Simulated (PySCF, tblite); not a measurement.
# C5H14FGeN: geometry, infrared bands and NMR shifts

What infrared bands and NMR shifts should C5H14FGeN (`CC[NH][GeH2][C@@H](F)CC`) show?

Computed with tblite 0.8.0 and PySCF 2.14.0, with density-fitted response routines of our own, on a single molecule in the gas phase. Atoms are numbered from 0 throughout.

### 1 Starting geometry

22 atoms, charge 0, multiplicity 1; geometry from: force field or distance geometry start.

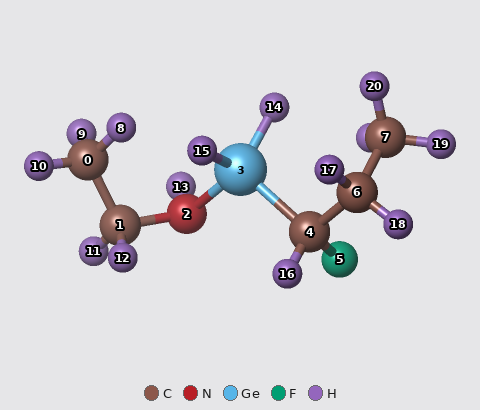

The starting geometry (carbon brown, nitrogen red, germanium blue, fluorine teal, hydrogen purple), atoms numbered.

### 2 Relaxing the molecule with GFN2-xTB

What the job is given:

```
{"job": {"kind": "relax", "xc": "GFN2-xTB", "basis": "xTB"}, "charge": 0, "multiplicity": 1}
C      3.131100     0.592700    -0.192800
C      2.640500    -0.707100     0.387600
N      1.449400    -0.461800     1.169900
Ge     0.051200     0.262800     0.147800
C     -1.360600    -1.081500     0.072200
F     -1.657100    -1.536600     1.333400
C     -2.543500    -0.415200    -0.608900
C     -2.958900     0.761200     0.222500
H      2.303900     1.157500    -0.646300
H      3.464600     1.226200     0.682100
H      3.974400     0.442600    -0.896400
H      3.390200    -1.121100     1.113400
H      2.412300    -1.450600    -0.401000
H      1.746600     0.181400     1.942800
H     -0.536500     1.548000     0.754700
H      0.476000     0.528600    -1.303900
H     -1.027400    -1.973100    -0.533500
H     -2.230600    -0.032300    -1.612300
H     -3.392700    -1.114100    -0.676500
H     -4.033400     0.591400     0.512800
H     -2.894400     1.746700    -0.318800
H     -2.415700     0.874100     1.173100
```

Started as:

```console
$ OMP_NUM_THREADS=1 python probes_run.py task.json out
```

This one command runs all jobs of the session in turn.

The log of the run:

```text
step      E/eV     max force
  0    -745.22629    2.583
  1    -745.44986    0.674
  2    -745.51755    0.660
  3    -745.57546    0.679
  4    -745.61772    0.465
  5    -745.65154    0.409
  6    -745.68743    0.435
  7    -745.72139    0.399
  8    -745.75108    0.425
  9    -745.77402    0.331
 10    -745.79295    0.300
 11    -745.81100    0.361
 12    -745.82959    0.378
 13    -745.84854    0.304
 14    -745.86648    0.300
 15    -745.88084    0.250
 16    -745.89235    0.203
 17    -745.90329    0.225
 18    -745.91353    0.213
 19    -745.92317    0.221
 20    -745.93258    0.200
 21    -745.94187    0.226
 22    -745.95089    0.220
 23    -745.95903    0.181
 24    -745.96610    0.181
 25    -745.97264    0.204
 26    -745.97865    0.180
 27    -745.98458    0.147
 28    -745.99097    0.147
 29    -745.99708    0.168
 30    -746.00271    0.160
 31    -746.00863    0.166
 32    -746.01539    0.163
 33    -746.02304    0.179
 34    -746.03100    0.188
 35    -746.03850    0.189
 36    -746.04532    0.173
 37    -746.05119    0.173
 38    -746.05487    0.239
 39    -746.06047    0.168
 40    -746.06589    0.175
 41    -746.07136    0.198
 42    -746.07766    0.209
 43    -746.08304    0.157
 44    -746.08666    0.127
 45    -746.08966    0.126
 46    -746.09294    0.150
 47    -746.09570    0.129
 48    -746.09772    0.090
 49    -746.09904    0.094
 50    -746.10051    0.121
 51    -746.10198    0.101
 52    -746.10343    0.076
 53    -746.10440    0.059
 54    -746.10529    0.074
 55    -746.10627    0.071
 56    -746.10719    0.068
 57    -746.10784    0.056
 58    -746.10834    0.047
 59    -746.10892    0.054
 60    -746.10959    0.059
 61    -746.11021    0.056
 62    -746.11073    0.052
 63    -746.11131    0.065
 64    -746.11211    0.070
 65    -746.11301    0.064
 66    -746.11373    0.057
 67    -746.11419    0.046
 68    -746.11459    0.052
 69    -746.11511    0.055
 70    -746.11569    0.049
 71    -746.11614    0.041
 72    -746.11646    0.044
 73    -746.11677    0.054
 74    -746.11717    0.047
 75    -746.11768    0.046
 76    -746.11824    0.061
 77    -746.11875    0.061
 78    -746.11939    0.068
 79    -746.12025    0.083
 80    -746.12135    0.079
 81    -746.12253    0.092
 82    -746.12386    0.100
 83    -746.12502    0.097
 84    -746.12624    0.087
 85    -746.12720    0.070
 86    -746.12806    0.051
 87    -746.12853    0.047
 88    -746.12924    0.051
 89    -746.12977    0.054
 90    -746.13031    0.059
 91    -746.13083    0.048
 92    -746.13138    0.068
 93    -746.13184    0.057
 94    -746.13242    0.048
 95    -746.13300    0.050
 96    -746.13334    0.055
 97    -746.13390    0.050
 98    -746.13436    0.037
 99    -746.13478    0.038
100    -746.13520    0.040
101    -746.13565    0.040
102    -746.13610    0.053
103    -746.13647    0.051
104    -746.13676    0.044
105    -746.13699    0.034
106    -746.13723    0.036
107    -746.13749    0.035
108    -746.13774    0.044
109    -746.13794    0.039
110    -746.13812    0.031
111    -746.13833    0.032
112    -746.13854    0.041
113    -746.13876    0.035
114    -746.13900    0.043
115    -746.13926    0.041
116    -746.13958    0.034
117    -746.13981    0.029
118    -746.14006    0.035
119    -746.14038    0.040
120    -746.14066    0.028
121    -746.14084    0.031
122    -746.14093    0.027
123    -746.14097    0.051
124    -746.14110    0.024
125    -746.14120    0.016
126    -746.14132    0.016
127    -746.14143    0.021
128    -746.14152    0.029
129    -746.14162    0.027
130    -746.14176    0.025
131    -746.14197    0.033
132    -746.14224    0.036
133    -746.14249    0.036
134    -746.14269    0.027
135    -746.14288    0.025
136    -746.14309    0.026
137    -746.14329    0.024
138    -746.14342    0.023
139    -746.14351    0.021
140    -746.14362    0.024
141    -746.14374    0.023
142    -746.14384    0.017
143    -746.14391    0.015
144    -746.14396    0.015
145    -746.14401    0.014
146    -746.14407    0.016
147    -746.14412    0.016
148    -746.14417    0.020
149    -746.14423    0.021
150    -746.14433    0.020
151    -746.14446    0.026
152    -746.14464    0.026
153    -746.14485    0.031
154    -746.14512    0.033
155    -746.14544    0.034
156    -746.14575    0.035
157    -746.14601    0.032
158    -746.14626    0.031
159    -746.14654    0.028
160    -746.14680    0.028
161    -746.14702    0.030
162    -746.14721    0.029
163    -746.14743    0.037
164    -746.14771    0.036
165    -746.14814    0.034
166    -746.14850    0.045
167    -746.14885    0.055
168    -746.14923    0.048
169    -746.14974    0.037
170    -746.15006    0.040
171    -746.15049    0.052
172    -746.15094    0.044
173    -746.15145    0.041
174    -746.15201    0.045
175    -746.15236    0.044
176    -746.15273    0.035
177    -746.15304    0.033
178    -746.15331    0.042
179    -746.15362    0.042
180    -746.15392    0.043
181    -746.15424    0.050
182    -746.15474    0.057
183    -746.15557    0.078
184    -746.15686    0.096
185    -746.15846    0.106
186    -746.16019    0.203
187    -746.16243    0.120
188    -746.16344    0.192
189    -746.16801    0.164
190    -746.17141    0.121
191    -746.17562    0.172
192    -746.17742    0.259
193    -746.18087    0.097
194    -746.18394    0.136
195    -746.18649    0.131
196    -746.18765    0.159
197    -746.18925    0.132
198    -746.19055    0.094
199    -746.19176    0.088
200    -746.19358    0.082
201    -746.19481    0.081
202    -746.19584    0.065
203    -746.19713    0.069
204    -746.19772    0.048
205    -746.19809    0.045
206    -746.19848    0.036
207    -746.19884    0.038
208    -746.19916    0.050
209    -746.19952    0.042
210    -746.19997    0.058
211    -746.20056    0.043
212    -746.20109    0.067
213    -746.20167    0.070
214    -746.20222    0.067
215    -746.20316    0.060
216    -746.20372    0.073
217    -746.20464    0.064
218    -746.20535    0.052
219    -746.20606    0.066
220    -746.20666    0.075
221    -746.20729    0.075
222    -746.20797    0.067
223    -746.20863    0.057
224    -746.20904    0.058
225    -746.20942    0.055
226    -746.20974    0.042
227    -746.21011    0.040
228    -746.21042    0.039
229    -746.21075    0.040
230    -746.21104    0.044
231    -746.21136    0.045
232    -746.21169    0.036
233    -746.21199    0.032
234    -746.21223    0.030
235    -746.21247    0.031
236    -746.21272    0.035
237    -746.21297    0.035
238    -746.21314    0.025
239    -746.21327    0.022
240    -746.21340    0.028
241    -746.21357    0.031
242    -746.21377    0.031
243    -746.21403    0.042
244    -746.21438    0.044
245    -746.21486    0.045
246    -746.21542    0.053
247    -746.21603    0.066
248    -746.21670    0.075
249    -746.21748    0.067
250    -746.21838    0.053
251    -746.21933    0.067
252    -746.22030    0.076
253    -746.22135    0.092
254    -746.22248    0.090
255    -746.22343    0.089
256    -746.22327    0.142
257    -746.22483    0.055
258    -746.22532    0.042
259    -746.22626    0.071
260    -746.22667    0.065
261    -746.22711    0.047
262    -746.22739    0.029
263    -746.22755    0.034
264    -746.22776    0.037
265    -746.22798    0.029
266    -746.22820    0.026
267    -746.22834    0.023
268    -746.22845    0.023
269    -746.22856    0.023
270    -746.22865    0.023
271    -746.22873    0.026
272    -746.22879    0.017
273    -746.22886    0.019
274    -746.22895    0.024
275    -746.22906    0.027
276    -746.22919    0.026
277    -746.22929    0.027
278    -746.22940    0.027
279    -746.22950    0.024
280    -746.22959    0.017
281    -746.22966    0.016
282    -746.22971    0.016
283    -746.22975    0.014
284    -746.22979    0.013
285    -746.22983    0.012
286    -746.22985    0.012
287    -746.22987    0.009
```

Along the way: (not every step is listed)

| step | energy from step 0 (eV) | largest force (eV/Å) |
| --- | --- | --- |
| 0 | 0.0000 | 2.5831 |
| 1 | -0.2236 | 0.6744 |
| 2 | -0.2913 | 0.6601 |
| 3 | -0.3492 | 0.6786 |
| 4 | -0.3914 | 0.4651 |
| 5 | -0.4253 | 0.4094 |
| 6 | -0.4611 | 0.4353 |
| 7 | -0.4951 | 0.3989 |
| 8 | -0.5248 | 0.4251 |
| 35 | -0.8122 | 0.1893 |
| 62 | -0.8844 | 0.0525 |
| 89 | -0.9035 | 0.0539 |
| 116 | -0.9133 | 0.0340 |
| 143 | -0.9176 | 0.0150 |
| 170 | -0.9238 | 0.0399 |
| 197 | -0.9630 | 0.1316 |
| 224 | -0.9828 | 0.0579 |
| 251 | -0.9930 | 0.0669 |
| 278 | -1.0031 | 0.0266 |
| 282 | -1.0034 | 0.0156 |
| 283 | -1.0035 | 0.0136 |
| 284 | -1.0035 | 0.0132 |
| 285 | -1.0035 | 0.0121 |
| 286 | -1.0036 | 0.0117 |
| 287 | -1.0036 | 0.0091 |

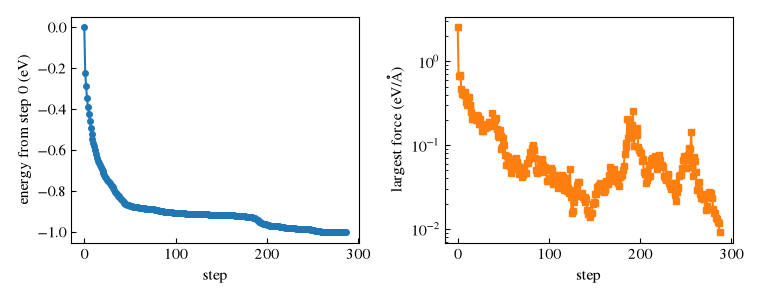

Energy and largest force along the relaxation.

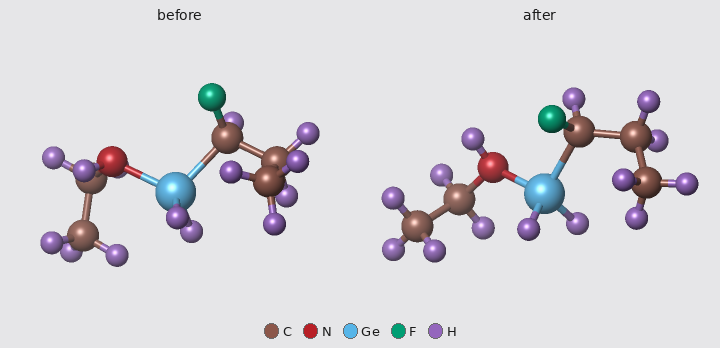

Before and after, at one scale.

Close pairs (by a distance rule), those that changed most:

| bond | before (Å) | after (Å) | change (Å) |
| --- | --- | --- | --- |
| N2–Ge3 | 1.877 | 1.817 | -0.061 |
| Ge3–C4 | 1.951 | 2.000 | +0.049 |
| C0–H9 | 1.130 | 1.088 | -0.042 |
| C7–H19 | 1.126 | 1.087 | -0.039 |
| C7–H20 | 1.126 | 1.090 | -0.036 |
| N2–H13 | 1.049 | 1.013 | -0.036 |
| C4–H16 | 1.128 | 1.097 | -0.032 |
| Ge3–H15 | 1.536 | 1.507 | -0.028 |

The final coordinates are the input of the step that follows.

### 3 Vibrational analysis with GFN2-xTB

What the job is given:

```
{"job": {"kind": "ir", "xc": "GFN2-xTB", "basis": "xTB"}, "charge": 0, "multiplicity": 1}
C      3.502106     0.705102     0.488448
C      2.841366    -0.410732    -0.316180
N      1.517659    -0.772190     0.157044
Ge     0.036596     0.215645    -0.204159
C     -1.459619    -0.841466     0.598295
F     -1.519799    -0.448958     1.936862
C     -2.831041    -0.683603    -0.031933
C     -3.252753     0.774137    -0.139316
H      2.887716     1.603624     0.447967
H      3.612127     0.407332     1.529437
H      4.484982     0.933774     0.084834
H      3.475503    -1.304014    -0.291032
H      2.738805    -0.096850    -1.358005
H      1.565928    -1.119466     1.107163
H      0.013701     1.630775     0.346140
H     -0.021899     0.292486    -1.708394
H     -1.185723    -1.902998     0.626836
H     -2.790875    -1.138362    -1.023886
H     -3.561228    -1.233674     0.568461
H     -4.261069     0.852510    -0.538196
H     -2.573620     1.313437    -0.799976
H     -3.229272     1.242876     0.841379
```

The log of the run:

```text
mode    cm-1     km/mol
  1      28.3      1.41
  2      40.0      1.32
  3      70.1      0.22
  4      94.0      0.84
  5     106.0      0.29
  6     174.7      0.48
  7     195.8      2.12
  8     207.6      1.70
  9     229.4      8.45
 10     267.5      3.69
 11     302.2      3.36
 12     414.1      6.22
 13     447.5     76.77
 14     500.9     30.74
 15     517.4     88.87
 16     588.0     17.61
 17     610.1    159.96
 18     658.4     57.71
 19     697.7    173.61
 20     809.3     22.18
 21     819.7    138.59
 22     843.6     33.29
 23     920.7     27.53
 24     949.2      4.19
 25     961.4     37.18
 26    1044.7      1.88
 27    1067.1     15.96
 28    1095.9     30.17
 29    1101.3     12.21
 30    1128.6     94.66
 31    1129.0      5.55
 32    1203.4     10.16
 33    1244.1      7.10
 34    1254.8      1.64
 35    1280.0      8.47
 36    1315.2      2.19
 37    1338.6      1.25
 38    1357.6     47.79
 39    1402.1      7.25
 40    1408.0      3.59
 41    1469.3      1.59
 42    1480.5      0.30
 43    1488.0      3.21
 44    1490.8      3.94
 45    1494.5      4.66
 46    1495.7      0.92
 47    1846.0    333.93
 48    1957.4    446.05
 49    2893.8     48.09
 50    2920.3     66.58
 51    2958.8     14.63
 52    2959.1     57.88
 53    2977.3     34.99
 54    2998.9     65.42
 55    3013.2     50.38
 56    3026.8     35.77
 57    3039.1     49.29
 58    3039.9     29.61
 59    3043.0     20.41
 60    3379.5      7.51
```

The strongest bands and the atoms that carry them (share of the mass-weighted mode):

| cm⁻¹ | km/mol | atoms |
| --- | --- | --- |
| 448 | 76.8 | H14 33 %, H15 32 %, Ge3 11 % |
| 517 | 88.9 | N2 39 %, H13 30 % |
| 610 | 160.0 | H15 27 %, H13 20 %, C4 13 %, N2 12 % |
| 698 | 173.6 | H15 37 %, H14 28 % |
| 820 | 138.6 | H15 44 %, H14 36 % |
| 1129 | 94.7 | C1 33 %, N2 30 % |
| 1846 | 333.9 | H14 94 % |
| 1957 | 446.1 | H15 94 % |

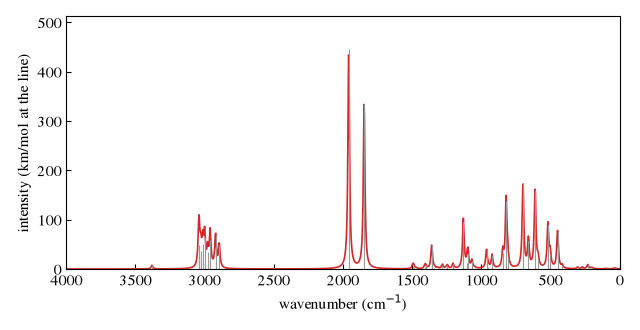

The infrared spectrum from these modes, unscaled. Lines are broadened to a width of 14 cm⁻¹ (Lorentzian).

### 4 Shielding tensors: PBE0/pcSseg-1

Same as in step 3 but for these lines:

```diff
@@ -1,2 +1,2 @@
-{"job": {"kind": "ir", "xc": "GFN2-xTB", "basis": "xTB"}, "charge": 0, "multiplicity": 1}
+{"job": {"kind": "nmr", "xc": "PBE0", "basis": "pcSseg-1"}, "charge": 0, "multiplicity": 1}
 C      3.502106     0.705102     0.488448
```

With the program's defaults for keys left out, this is: GIAO PBE0/pcSseg-1 NMR shielding, non-relativistic, gas phase.

The log of the run:

```text
coarse grid: 78344 points
cycle   1  E = -2429.5078831579  dE = -6.805e-02  |g| = 1.036e+00  |ddm| = 4.037e+00
cycle   2  E = -2429.4265114211  dE =  8.137e-02  |g| = 1.210e+00  |ddm| = 1.328e+00
cycle   3  E = -2429.6205842347  dE = -1.941e-01  |g| = 1.662e-01  |ddm| = 8.808e-01
cycle   4  E = -2429.6250569638  dE = -4.473e-03  |g| = 6.379e-02  |ddm| = 1.505e-01
cycle   5  E = -2429.6257569166  dE = -7.000e-04  |g| = 8.101e-03  |ddm| = 5.175e-02
cycle   6  E = -2429.6257701233  dE = -1.321e-05  |g| = 2.797e-03  |ddm| = 1.020e-02
cycle   7  E = -2429.6257715094  dE = -1.386e-06  |g| = 8.720e-04  |ddm| = 2.645e-03
final grid: 166888 points
cycle   8  E = -2429.6257339995  dE =  8.545e-08  |g| = 1.279e-03  |ddm| = 2.247e-03
cycle   9  E = -2429.6257336142  dE =  3.853e-07  |g| = 1.942e-03  |ddm| = 2.282e-03
cycle  10  E = -2429.6257342925  dE = -6.783e-07  |g| = 8.341e-05  |ddm| = 1.419e-03
cycle  11  E = -2429.6257342941  dE = -1.618e-09  |g| = 1.751e-05  |ddm| = 9.047e-05
cycle  12  E = -2429.6257342941  dE = -5.548e-11  |g| = 3.651e-06  |ddm| = 1.384e-05
converged SCF energy = -2429.6257342941

GIAO shielding tensors (ppm)
atom      isotropic    diamagn.    paramagn.     s11        s22        s33       span
  0 C      164.336     247.944     -83.607    145.788    162.397    184.823     39.036
  1 C      140.923     241.555    -100.632    117.137    136.748    168.884     51.747
  2 N      234.693     328.013     -93.320    199.963    219.804    284.312     84.350
  3 Ge    1417.516    2759.090   -1341.574   1350.047   1355.513   1546.988    196.941
  4 C       86.450     249.860    -163.410     51.409     75.660    132.280     80.871
  5 F      415.963     477.780     -61.816    362.486    427.501    457.904     95.418
  6 C      154.386     249.338     -94.952    142.595    152.679    167.885     25.289
  7 C      173.376     248.616     -75.239    158.023    177.544    184.562     26.539
  8 H       30.340      30.663      -0.323     25.834     30.966     34.220      8.386
  9 H       30.791      29.375       1.416     27.354     29.001     36.018      8.664
 10 H       30.652      26.654       3.998     26.386     27.301     38.269     11.884
 11 H       28.383      28.507      -0.124     22.000     27.778     35.372     13.373
 12 H       29.022      30.453      -1.431     23.840     28.936     34.289     10.450
 13 H       31.857      37.113      -5.256     21.877     32.493     41.200     19.323
 14 H       26.355      31.784      -5.429     18.688     23.853     36.524     17.837
 15 H       27.160      31.976      -4.816     20.231     23.519     37.730     17.500
 16 H       26.397      33.157      -6.760     25.044     26.169     27.977      2.933
 17 H       30.077      31.050      -0.973     26.468     28.183     35.579      9.111
 18 H       29.441      28.893       0.548     24.436     28.015     35.872     11.436
 19 H       30.596      26.931       3.664     25.739     27.627     38.421     12.682
 20 H       30.991      31.198      -0.208     25.730     31.774     35.467      9.737
 21 H       30.109      30.146      -0.037     25.863     29.362     35.103      9.240
```

It took 98 s on 1 thread of Arm Neoverse N1, shared host; peak memory 0.97 GiB.

The references, computed at this level on geometries of the same kind, shield at (ppm): ¹H TMS 31.72, ¹³C TMS 186.9, ¹⁹F CFCl3 170.9, ¹⁵N NH3 267.7, ⁷³Ge GeMe4 1331. Their shielding less the atom's gives the shift. The references are single molecules in the gas phase, so shifts against H2O, NH3, PH3, H3PO4 or CFCl3 are not on the usual liquid scales and can be off by tens of ppm. Atoms listed in one row are averaged.

| atoms | environment | σ (ppm) | δ (ppm) |
| --- | --- | --- | --- |
| C4 | sp3 CH bonded to F and Ge | 86.4 | 100.5 |
| C1 | sp3 CH2 bonded to N | 140.9 | 46.0 |
| C6 | sp3 CH2 | 154.4 | 32.5 |
| C0 | methyl carbon | 164.3 | 22.6 |
| C7 | methyl carbon | 173.4 | 13.5 |
| H14 | hydrogen on a germanium bonded to C, N | 26.36 | 5.36 |
| H16 | hydrogen on an sp3 CH bonded to F and Ge | 26.40 | 5.32 |
| H15 | hydrogen on a germanium bonded to C, N | 27.16 | 4.56 |
| H11 | hydrogen on an sp3 CH2 bonded to N | 28.38 | 3.33 |
| H12 | hydrogen on an sp3 CH2 bonded to N | 29.02 | 2.70 |
| H18 | hydrogen on an sp3 CH2 | 29.44 | 2.28 |
| H17 | hydrogen on an sp3 CH2 | 30.08 | 1.64 |
| H19, H20, H21 | hydrogen on a methyl carbon | 30.57 | 1.15 |
| H8, H9, H10 | hydrogen on a methyl carbon | 30.59 | 1.12 |
| H13 | hydrogen on a nitrogen bonded to C, Ge | 31.86 | -0.14 |
| N2 | nitrogen bonded to C, Ge, H | 234.7 | 33.0 |
| Ge3 | germanium bonded to C, N, 2 H | 1418 | -87 |
| F5 | fluorine on an sp3 carbon | 416.0 | -245.0 |

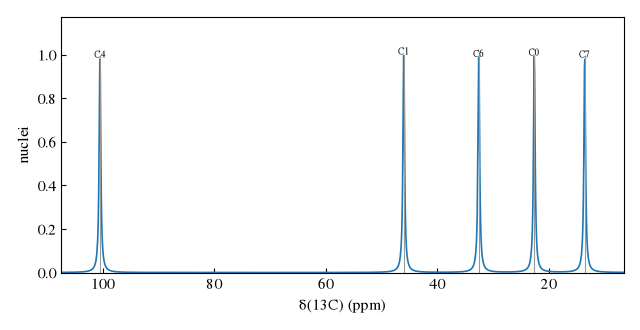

¹³C lines at the computed shifts, without couplings. Lines are broadened to a width of 0.35 ppm (Lorentzian).

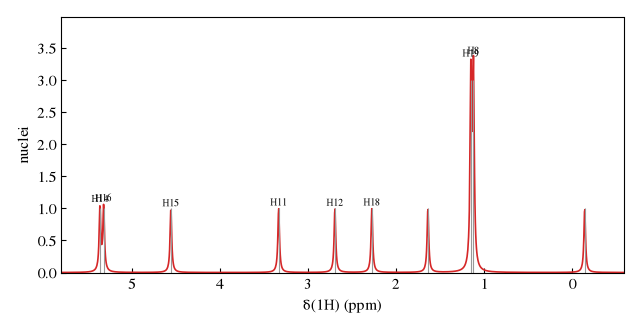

¹H lines at the computed shifts, without couplings. Lines are broadened to a width of 0.02 ppm (Lorentzian).

The run also stored atomic charges by several schemes (e):

| atoms | Mulliken | IAO | Hirshfeld | ESP fit |
| --- | --- | --- | --- | --- |
| C0 | -0.29 | -0.43 | -0.13 | -0.36 |
| C1 | -0.05 | -0.13 | -0.03 | 0.31 |
| N2 | -0.73 | -0.64 | -0.25 | -0.93 |
| Ge3 | 0.60 | 0.72 | 0.36 | 0.56 |
| C4 | -0.08 | -0.05 | -0.01 | 0.00 |
| F5 | -0.35 | -0.34 | -0.13 | -0.23 |
| C6 | -0.23 | -0.26 | -0.08 | 0.01 |
| C7 | -0.30 | -0.42 | -0.12 | -0.20 |

ESP fit charges:

C0 -0.36; C1 0.31; N2 -0.93; Ge3 0.56; C4 0.00; F5 -0.23; C6 0.01; C7 -0.20; H8 0.11; H9 0.10; H10 0.07; H11 0.01; H12 0.03; H13 0.41; H14 -0.11; H15 -0.08; H16 0.08; H17 0.02; H18 0.05; H19 0.07; H20 0.03; H21 0.07

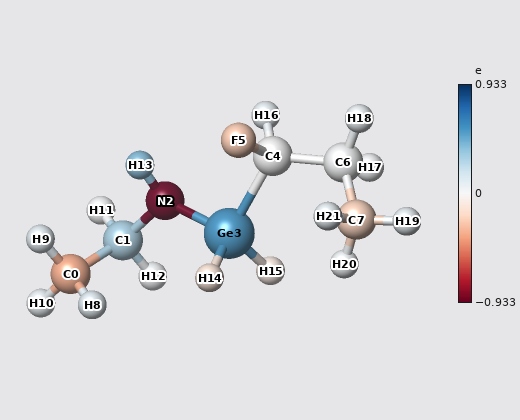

ESP fit charges, as colours on the atoms.

Mayer bond orders: C0–C1 1.04, C1–N2 0.97, N2–Ge3 0.91, Ge3–C4 0.87, C4–F5 0.81, C4–C6 1.03, C6–C7 1.04.

### 5 What came out

| quantity | value |
| --- | --- |
| strongest single infrared mode (GFN2-xTB) | 1957 cm⁻¹, 446 km/mol |
| zero-point energy (GFN2-xTB) | 112.6 kcal/mol |
| ¹³C shifts against TMS (PBE0/pcSseg-1) | 100.5, 46.0, 32.5, 22.6, 13.5 ppm |
| ¹H shifts against TMS (PBE0/pcSseg-1, means over atoms taken as alike) | 5.36, 5.32, 4.56, 3.33, 2.70, 2.28, 1.64, 1.15, 1.12, -0.14 ppm |
| ¹⁵N shifts against NH3 (PBE0/pcSseg-1) | 33.0 ppm |
| ⁷³Ge shifts against GeMe4 (PBE0/pcSseg-1) | -87 ppm |
| ¹⁹F shifts against CFCl3 (PBE0/pcSseg-1) | -245.0 ppm |

In words: Relaxing lowered the energy by 1.004 eV in 287 steps; the close pair that moved most is N2–Ge3, from 1.877 to 1.817 Å. All 60 modes are real, so the xTB geometry is a minimum. The strongest single mode, at 1957 cm⁻¹, moves mainly H15. GFN2-xTB is a fitted tight-binding method: band positions and strengths are rough. Its intensities can rank the bands wrongly. At PBE0/pcSseg-1: The widest tensor belongs to Ge3: span 197 ppm, with a paramagnetic part of -1342 ppm. Spin-orbit coupling is left out, which matters for shieldings and couplings at and beside the heavy atoms.
